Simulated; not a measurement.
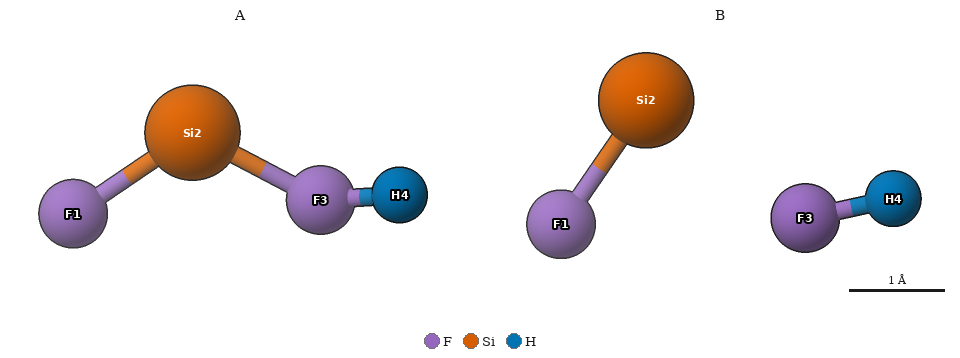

Two geometries of SiHF$_{2}$ (charge +1), drawn at one scale. One is the start of a relaxation, the other its converged end. A ball-and-stick model, seen face on.

The calculation used RKS PBE-D4/def2-SVP. (force threshold 0.03 eV/Å; at most 250 steps)

Question: Which geometry has the lower energy?

Answer: Structure B is the relaxed one. After 7 geometry steps the energy has fallen by 253.1 kJ/mol. The largest force component goes from 10 to 0.012 eV/Å. The largest move after the best rigid fit is that of Si2, 0.44 Å. By element the largest moves are Si 0.44 Å, F 0.24 Å, H 0.18 Å. Among the contacts that change: Si2–F3 1.525 → 2.084 Å, F1–Si2 1.525 → 1.598 Å, F3–H4 0.910 → 0.956 Å. Bonds break, among them: Si2–F3 (1.53 → 2.08 Å). The run took 4.4 s on 2 threads of Arm Neoverse V1 (shared host).
